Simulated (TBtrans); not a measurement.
# Transmission: CN in line between two Sb chains

The transmission of CN in line between two Sb chains, at zero bias (PBE in SIESTA and TBtrans, DZP basis). The grey steps count the channels that the perfect lead has open at each energy, the most that could pass. Spin–orbit coupling is left out. Both spins are treated alike.

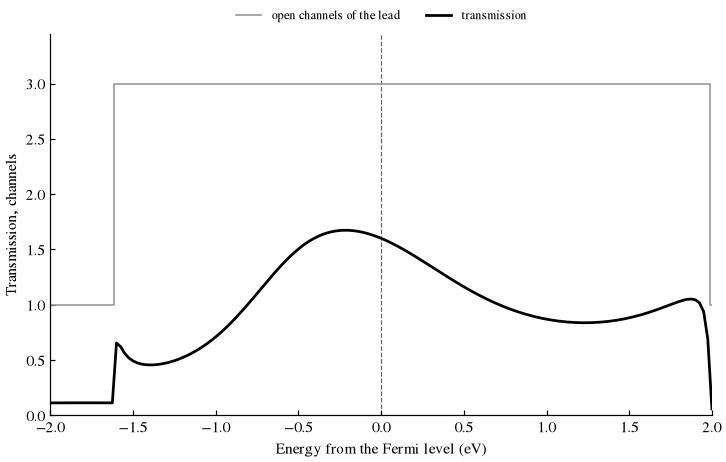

At the Fermi level the lead offers three channels for each spin, of which 1.60 get through. That makes a conductance of 1.60 G₀ (G₀ = 2e²/h). The leads are straight, evenly spaced chains, which a free chain of such atoms needn't be.

Values given without a source come from calculations.

Run time: 1.7 s on 4 MPI ranks of Arm Neoverse V1, shared host (TBtrans, transmission, PBE, Sb10CN, 12 atoms, k-mesh 1×1×2, basis DZP, transverse mesh 1×1). The earlier runs whose files it reads are not counted.
